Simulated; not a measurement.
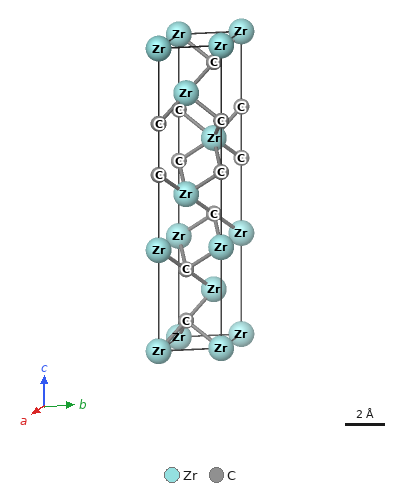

*The structure (ball-and-stick view of the cell of the calculation, seen slightly off an axis).*

Near neighbours in the crystal (not all of them lie inside the picture): Zr has 6 C at 2.35 to 2.37 Å; C has 6 Zr at 2.35 to 2.37 Å.

## Single-point calculation of ZrC

- system: ZrC (P6₃/mmc, 12 atoms in the cell)
- method: DFT PBE, scalar-relativistic, plane waves, PAW, no spin polarisation

The structure was built on a prototype by a generator; it need not be a known phase. It belongs to a series of runs on one base structure; here: stacking ABACBC, relaxed, on a denser mesh.

What the program printed
```
Engine: dft, aarch64-unknown-linux-gnu
Pseudopotentials: kind: paw
Pseudopotential: Zr, paw, valence charge 12, recommended cutoff 420 eV (normal), Zr.paw
Pseudopotential: C, paw, valence charge 4, recommended cutoff 420 eV (normal), C.paw
Functional definition: PBE
  parameter kappa = 0.804
  parameter beta = 0.06672455060314922
  exchange = pbe_x(kappa = kappa, mu = beta*pi^2/3)
  correlation = pbe_c(beta = beta)
Crystal: 12 atoms, lattice volume = 156.682 Å³
Basis set: ecut = 420 eV, 3103 PW (Γ), exchange–correlation on 48×48×240 points (8 copies of the dense FFT grid, shifted against one another)
Bands: 60, of which v1, the nominal top of the filled ones, is band 48 counted from 1 (47 counted from 0)
Symmetry: 24 space group operations
Space group: P63/mmc (ITA 194), of the structure as read, at distance tolerance 5.4e-5 Å
k-points: 192 of 2646
Non-local potential: Zr, projectors of the file, l = 0: 3, l = 1: 2, l = 2: 2, l = 3: 2
Non-local potential: C, projectors of the file, l = 0: 2, l = 1: 2, l = 2: 1
PAW form: soft (Blöchl's): semilocal exchange-correlation on the pseudo side does not see the compensation charge
PAW one-centre angular grid: Zr, 590 points (default); XC on 64 Gauss nodes
PAW one-centre angular grid: C, 110 points (default); XC on 64 Gauss nodes
Initial density: superposition of atomic densities (neutral atoms: chi_scale 0, normalization atom), corrected by the library's trained network
Initial wavefunctions: pseudopotential atomic-orbital guess
Functional: x = pbe(κ = 0.804, μ = 0.2195149727645171), c = pbe(β = 0.06672455060314922)
SCF iter   1: F=—  HF=-26618.185694 eV  |F-HF|=—  |Δ(HF+E_count)|=         —  Δρ=4.11e-3  dr2=1.80e-2  ethr=1.77e-3  ⟨swp⟩=4.2  Hψ=41405  notcnv=0  defer=102
preconditioner: auto → Kerker (q_TF=auto, 2.514 Å⁻¹)  [metal: Δε(μ)=0.003 eV  Ē_g=16.559 eV  σ=0.100 eV  W_gap=0.02  n_scr=54 (ndim 8)  ℏωp=27.2 eV  f_vac=0.000  D(μ)=1.66/eV (n_scr^D=6)]
SCF iter   2: F=—  HF=-26618.180736 eV  |F-HF|=—  |Δ(HF+E_count)|=   4.96e-3  Δρ=2.36e-3  dr2=5.98e-3  ethr=1.87e-5  ⟨swp⟩=2.4  Hψ=18998  notcnv=0  defer=148
SCF iter   3: F=—  HF=-26618.180683 eV  |F-HF|=—  |Δ(HF+E_count)|=   5.29e-5  Δρ=3.43e-4  dr2=1.78e-4  ethr=6.23e-6  ⟨swp⟩=2.1  Hψ=13168  notcnv=0  defer=148
SCF iter   4: F=—  HF=-26618.180679 eV  |F-HF|=—  |Δ(HF+E_count)|=   3.71e-6  Δρ=1.35e-4  dr2=3.52e-5  ethr=1.86e-7  ⟨swp⟩=2.0  Hψ=15294  notcnv=0  defer=148
SCF iter   5: F=—  HF=-26618.180508 eV  |F-HF|=—  |Δ(HF+E_count)|=   1.71e-4  Δρ=4.24e-5  dr2=3.40e-6  ethr=3.66e-8  ⟨swp⟩=2.3  Hψ=13625  notcnv=0  defer=148
SCF iter   6: F=—  HF=-26618.180508 eV  |F-HF|=—  |Δ(HF+E_count)|=   1.89e-8  Δρ=1.28e-5  dr2=4.34e-7  ethr=3.54e-9  ⟨swp⟩=2.0  Hψ=14873  notcnv=0  defer=148
SCF iter   7: F=—  HF=-26618.180508 eV  |F-HF|=—  |Δ(HF+E_count)|=   3.36e-8  Δρ=5.35e-6  dr2=1.03e-7  ethr=1.04e-10  ⟨swp⟩=9.9  Hψ=46103  notcnv=0
SCF iter   8: F=-26618.180508 eV  HF=-26618.180508 eV  |F-HF|=5.42e-9  |Δ(HF+E_count)|=   1.39e-8  Δρ=1.51e-6  dr2=7.70e-9  ethr=1.04e-10  ⟨swp⟩=3.2  Hψ=30830  notcnv=0
SCF 1 converged in 8 iterations: F = -26618.180508 eV  dr2 = 7.70e-9
  greatest PAW one-centre occupation: 0.996 electrons in one spin orbital (limit 2), on the Zr atom at site 8 (counted from 0), in its partial waves of l = 0
SCF converged after 8 iterations
Free energy (F): -26618.180508 eV
Harris-Foulkes:  -26618.180508 eV  (|F-HF|=5.42e-9)
Internal energy: -26618.172139 eV  (E = F + TS)
E sigma→0 (E₀):  -26618.176324 eV
Entropy (-TS):   -0.008369 eV (-0.697 meV/atom)
Fermi energy:    14.857907 eV
--- Per-component energies (eV) ---
  E_band       = -300.157254
  E_kinetic    = 2533.277612
  E_local      = -3592.895709  (includes V_loc(G=0)·N_el)
  E_nonlocal   = 626.974406
  E_hartree    = 1080.350954
  E_xc         = -1267.843137
  E_vxc        = -1515.685979  (∫ρ·V_xc dr)
  E_paw        = -18312.032636  (= ΣΔE_a)
  E_vpaw       = -512.530639  (= ΣTr[D̂ρ^β])
  E_aug_tail   = 0.000205  (compensation charges beyond the density's cutoff)
  E_ewald      = -7686.003834
  E_smearing   = -0.008369  (= −TS)
  E_closure    = 0.000000  (closes the sum)
  Σ components = -26618.180508   (vs F -26618.180508, Δ=0.00e0)
--- Forces (eV/Å), atoms counted from 1 ---
  atom   1  Zr    -0.00000000     0.00000000    -0.00151948
  atom   2  C     -0.00000000    -0.00000000    -0.00024194
  atom   3  Zr    -0.00000000    -0.00000000     0.00000000
  atom   4  C     -0.00000000    -0.00000000     0.00024194
  atom   5  Zr    -0.00000000    -0.00000000     0.00151948
  atom   6  C      0.00000000     0.00000000     0.00000000
  atom   7  Zr     0.00000000    -0.00000000    -0.00151948
  atom   8  C      0.00000000     0.00000000    -0.00024194
  atom   9  Zr     0.00000000     0.00000000    -0.00000000
  atom  10  C      0.00000000     0.00000000     0.00024194
  atom  11  Zr     0.00000000    -0.00000000     0.00151948
  atom  12  C      0.00000000    -0.00000000     0.00000000
  max |Σ_I F_I| component: 1.55e-17 eV/Å
--- Stress (GPa, compression-positive) ---
       -0.056389      -0.000000      -0.000000
        0.000000      -0.056389       0.000000
       -0.000000       0.000000       0.049181
  P = ⅓ Tr σ = -0.0212 GPa (-0.212 kbar)
--- Band table (eV; the first three rows and the last of 192) ---
  k-point 0: bands = ["-33.4168", "-33.4153", "-33.2390", "-33.2320", "-33.1872", "-33.1816", "-11.8849", "-11.7307", "-11.6331", "-11.3016", "-11.2397", "-11.2397", "-11.2391", "-11.2391", "-11.2063", "-11.0433", "-11.0433", "-11.0394", "-11.0394", "-11.0270", "-11.0023", "-11.0023", "-10.9990", "-10.9990", "3.4363", "3.9751", "4.1191", "5.4929", "5.5237", "6.6346", "9.4180", "10.7633", "10.9711", "11.9994", "11.9994", "12.2446", "12.2446", "12.6537", "12.6537", "13.3268", "13.3268", "13.3768", "13.5343", "14.0662", "14.0662", "14.8806", "14.8806", "15.8768", "16.0288", "16.0962", "16.0962", "16.5708", "16.5708", "16.9882", "17.7557", "17.7557", "17.7864", "17.7864", "17.7893", "17.7893"]
  k-point 1: bands = ["-33.4167", "-33.4154", "-33.2386", "-33.2325", "-33.1867", "-33.1819", "-11.8792", "-11.7564", "-11.6008", "-11.3376", "-11.2397", "-11.2397", "-11.2391", "-11.2391", "-11.1759", "-11.0430", "-11.0430", "-11.0397", "-11.0397", "-11.0338", "-11.0021", "-11.0021", "-10.9992", "-10.9992", "3.4540", "3.8556", "4.2633", "5.2394", "5.7750", "6.5876", "9.4733", "10.4854", "11.2738", "12.0098", "12.0098", "12.2143", "12.2143", "12.7027", "12.7027", "12.9928", "13.2658", "13.2658", "13.9186", "14.1345", "14.1345", "14.8207", "14.8207", "15.5973", "16.1644", "16.1644", "16.2631", "16.5843", "16.5843", "16.9557", "17.4671", "17.4671", "17.4951", "17.4951", "17.8089", "17.9917"]
  k-point 2: bands = ["-33.4164", "-33.4157", "-33.2374", "-33.2339", "-33.1856", "-33.1828", "-11.8621", "-11.7979", "-11.5398", "-11.4020", "-11.2396", "-11.2396", "-11.2393", "-11.2393", "-11.1282", "-11.0538", "-11.0424", "-11.0424", "-11.0404", "-11.0404", "-11.0014", "-11.0014", "-10.9998", "-10.9998", "3.5067", "3.7113", "4.4813", "4.9755", "6.0303", "6.4563", "9.6293", "10.1560", "11.6795", "12.0403", "12.0403", "12.1516", "12.1516", "12.5455", "12.8203", "12.8203", "13.1279", "13.1279", "14.2936", "14.2936", "14.3657", "14.6722", "14.6722", "15.2159", "16.3313", "16.3313", "16.5113", "16.5967", "16.5967", "16.8616", "17.2179", "17.2179", "17.2702", "17.2702", "17.8475", "17.9525"]
  k-point 191: bands = ["-33.3371", "-33.3371", "-33.1398", "-33.1398", "-33.1397", "-33.1397", "-11.7465", "-11.7465", "-11.6961", "-11.6961", "-11.6223", "-11.6223", "-11.4921", "-11.4921", "-11.4748", "-11.4748", "-11.4502", "-11.4502", "-11.2565", "-11.2565", "-11.2082", "-11.2082", "-11.1629", "-11.1629", "5.5492", "5.5492", "5.5728", "5.5728", "5.6578", "5.6578", "10.8006", "10.8006", "11.1047", "11.1047", "11.3866", "11.3866", "11.9563", "11.9563", "12.2306", "12.2306", "12.3863", "12.3863", "12.7006", "12.7006", "12.8651", "12.8651", "13.5232", "13.5232", "16.4603", "16.4603", "17.5819", "17.5819", "17.8896", "17.8896", "18.5382", "18.5382", "18.7309", "18.7309", "18.9989", "18.9989"]
```

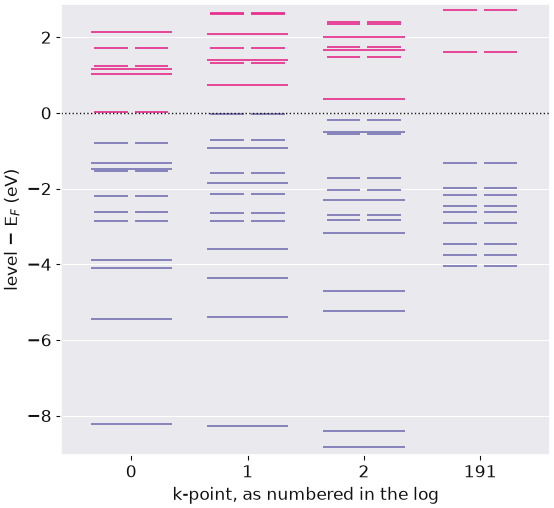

*Kohn–Sham levels near the Fermi level (dotted) at the few k-points that the log prints; levels within 0.02 eV of each other stand side by side.*

The system is metallic on the full mesh.

This output came from the following input.

Input file
```yaml
crystal:
  lattice:
    - [3.3354899895, 0.0, 0.0]
    - [-1.6677449947, 2.8886190649, 0.0]
    - [0.0, 0.0, 16.261807164]
  atoms:
    - { symbol: Zr, position: [0.0, 0.0, -0.0002961962] }
    - { symbol: C, position: [0.6666666667, 0.3333333333, 0.0819942661] }
    - { symbol: Zr, position: [0.3333333333, 0.6666666667, 0.1666666667] }
    - { symbol: C, position: [0.6666666667, 0.3333333333, 0.2513390672] }
    - { symbol: Zr, position: [0.0, 0.0, 0.3336295295] }
    - { symbol: C, position: [0.3333333333, 0.6666666667, 0.4166666667] }
    - { symbol: Zr, position: [0.6666666667, 0.3333333333, 0.4997038038] }
    - { symbol: C, position: [0.0, 0.0, 0.5819942661] }
    - { symbol: Zr, position: [0.3333333333, 0.6666666667, 0.6666666667] }
    - { symbol: C, position: [0.0, 0.0, 0.7513390672] }
    - { symbol: Zr, position: [0.6666666667, 0.3333333333, 0.8336295295] }
    - { symbol: C, position: [0.3333333333, 0.6666666667, 0.9166666667] }
basis:
  ecutwfc: 420
kpoints:
  mp_grid: { grid: [21, 21, 6] }
hamiltonian:
  xc: pbe
scf:
  occupations: { method: gaussian, width: 0.1 }
output:
  forces: true
  stress: true
  eigenvalues: true
```

Run as:
```bash
dft run input.yaml --threads 1 --pin off --max-ram 2560MiB --backend cpu --events-out ev --progress --plain --runs-dir out
```

Summary

```csv
quantity,value
outcome,converged
space group (tolerance 0.01 Å),P6₃/mmc (194)
electrons treated,96
free energy,−26618.1805 eV
Fermi energy,14.858 eV
gap on the k-point mesh,none (metallic)
pressure,−0.02 GPa
largest force (length of the vector),0.002 eV/Å
hardware,"1 thread of Arm Neoverse V1, 24 GiB of memory available, shared host"
wall time,97 s
peak memory,1.3 GiB
```
